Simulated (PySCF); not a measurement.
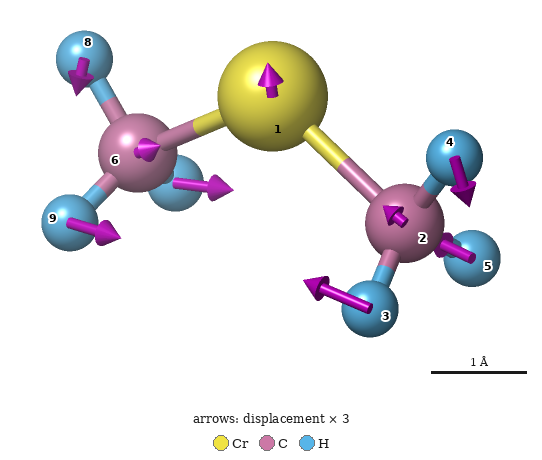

A relaxation of C2H6Cr (multiplicity 5). The starting structure is drawn; purple arrows show the displacements, 3 times their true length. The two geometries are superimposed by the best rigid fit.

The picture is a ball-and-stick view, seen from a free direction.

The start comes from GFN2-xTB. Its atoms were then displaced at random by about 0.03 Å.

Computed with PBE0-D3(BJ)/def2-SVP geometry optimisation, gas phase in PySCF 2.14.0, density-fitted response routines. 

**Which element moves most?**

Hydrogen: up to 0.28 Å, against 0.13 Å for chromium.

**Describe the change and its energy.**

After 6 geometry steps the energy has fallen by 4.69 kcal/mol. An H atom moves most after the best rigid fit: 0.28 Å. By element the largest moves are H 0.28 Å, Cr 0.13 Å, C 0.11 Å. Some distances before and after: C–H 1.178 → 1.107 Å, C–Cr 2.093 → 2.030 Å, C–H 1.150 → 1.108 Å, C–H 1.066 → 1.103 Å. Among the angles between lasting bonds that change: Cr–C–H 98.9° → 109.1°, Cr–C–H 101.2° → 108.8°, Cr–C–H 118.1° → 110.7°.

The PBE0-D3(BJ)/def2-SVP geometry optimisation behind this (9 atoms in its input) took 43 s of wall time on one thread of Intel Xeon Platinum 8488C, with a peak memory of 0.38 GiB. The host was shared with other jobs.
